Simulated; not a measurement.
**Single-point calculation of HfO2**

System: HfO2 (Fm-3m, 3 atoms in the cell).
Method: DFT, PBE, all-electron LAPW.

The run did not end well. Figures and captions count atoms from 1; the log counts them from 0 in places.

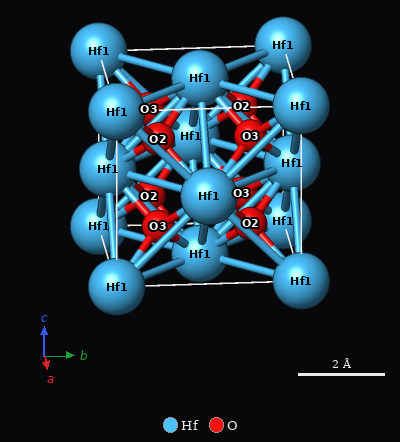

The structure (ball-and-stick view of the cell 4 times as large as that of the calculation, set on its symmetry axes, seen at an oblique angle; atoms are numbered from 1 in the order of the input).

**Input**
```yaml
crystal:
  lattice:
    - [0.0, 2.1733086185, 2.1733086185]
    - [2.1733086185, 0.0, 2.1733086185]
    - [2.1733086185, 2.1733086185, 0.0]
  atoms:
    - { symbol: Hf, position: [0.0, 0.0, 0.0] }
    - { symbol: O, position: [0.25, 0.25, 0.25] }
    - { symbol: O, position: [0.75, 0.75, 0.75] }
  symmetry: { detect: false }
kpoints:
  mp_grid: { grid: [11, 11, 11] }
  band_path:
    path:
      - [0.0, 0.0, 0.0]
      - [0.5, 0.0, 0.5]
      - [0.625, 0.25, 0.625]
      - [0.375, 0.375, 0.75]
      - [0.0, 0.0, 0.0]
      - [0.5, 0.5, 0.5]
      - [0.5, 0.25, 0.75]
      - [0.5, 0.0, 0.5]
    npoints: 8
scf:
  occupations: { method: fermi_dirac, width: 0.05 }
  mixing: { preconditioner: local_kerker }
hamiltonian:
  xc: pbe
  pseudopotentials: { kind: all_electron, lapw: { basis_error: 0.001 } }
output:
  forces: true
  stress: true
  eigenvalues: true
  populations: true
basis:
  xc_grid: 1
```

Machine: 1 thread of Intel Xeon (Sapphire Rapids), 64 GiB of memory available, shared host.

Launch command:
```bash
dft run input.yaml --threads 1 --pin off --max-ram 3072MiB --backend cpu --events-out ev --progress --plain --runs-dir out
```

**Output**
```
Hf: projections on atomic orbitals take those of the free atom 1s2 2s2 2p6 3s2 3p6 3d10 4s2 4p6 4d10 4f14 5s2 5p6 5d2 6s2, of charge +0.00 (hamiltonian.pseudopotentials.projection_atoms)
O: projections on atomic orbitals take those of the free atom 1s2 2s2 2p4, of charge +0.00 (hamiltonian.pseudopotentials.projection_atoms)
LAPW: plane waves up to 11.856 Å⁻¹, error target 1.0e-3 eV per atom; small_component_spin mean_spin; O in spheres of 0.791 Å, 8 of its electrons in bands, Dirac shells []; Hf in spheres of 1.091 Å, 44 of its electrons in bands, Dirac shells [] (how accurate: hamiltonian.pseudopotentials.lapw.basis_error, Limitations)
Engine: dft, x86_64-unknown-linux-gnu
Pseudopotentials: kind: all_electron
Pseudopotential: Hf, LAPW, valence charge 44, lapw/all_electron/scalar/gaussian/Hf, Koelling and Harmon's equation, gaussian nucleus
Pseudopotential: O, LAPW, valence charge 8, lapw/all_electron/scalar/gaussian/O, Koelling and Harmon's equation, gaussian nucleus
Functional definition: PBE
  parameter kappa = 0.804
  parameter beta = 0.06672455060314922
  exchange = pbe_x(kappa = kappa, mu = beta*pi^2/3)
  correlation = pbe_c(beta = beta)
Crystal: 3 atoms, lattice volume = 20.530 Å³
Basis set: ecut = 535.5328655943246 eV, 561 PW (Γ), exchange–correlation at level 1
Bands: 36, of which v1, the nominal top of the filled ones, is band 30 counted from 1 (29 counted from 0)
Symmetry: 1 space group operations
k-points: 666 of 1331 (time reversal used)
Non-local potential: Hf, projectors of the file, none
Non-local potential: O, projectors of the file, none
Initial density: superposition of atomic densities (chi_scale 0.1, normalization cell, long waves kept (reshape's long-wave potential 0.00 eV rms))
Initial wavefunctions: plane waves of lowest kinetic energy (no species holds an atomic orbital)
Functional: x = pbe(κ = 0.804, μ = 0.2195149727645171), c = pbe(β = 0.06672455060314922)
iter 1 solved again at ethr=1.36e-2 eV; its pass at ethr=1.00e-1 eV (dr2=8.16e0 eV) is discarded
SCF iter   1: F=—  HF=-414348.683457 eV  |F-HF|=—  |Δ(HF+E_count)|=         —  Δρ=2.22e-1  dr2=8.16e0  ethr=1.36e-2  ⟨swp⟩=2.0  Hψ=154288  notcnv=0
iter 2 solved again at ethr=1.06e-3 eV; its pass at ethr=1.36e-2 eV (dr2=6.39e-1 eV) is discarded
SCF iter   2: F=—  HF=-414343.987504 eV  |F-HF|=—  |Δ(HF+E_count)|=    4.70e0  Δρ=5.74e-2  dr2=6.39e-1  ethr=1.06e-3  ⟨swp⟩=2.0  Hψ=119252  notcnv=0
```

**What the run reported**

| quantity | value |
| --- | --- |
| outcome | stopped at the time limit |
| space group (tolerance 0.01 Å) | Fm-3m (225) |
| wall time | 2.3 min |
| peak memory | 2.3 GiB |

Settings chosen away from the usual ones: scf.mixing.preconditioner = "local_kerker", crystal.symmetry = {"detect": false}, basis.xc_grid = 1. The run was cut off by its time limit, so the output is incomplete.
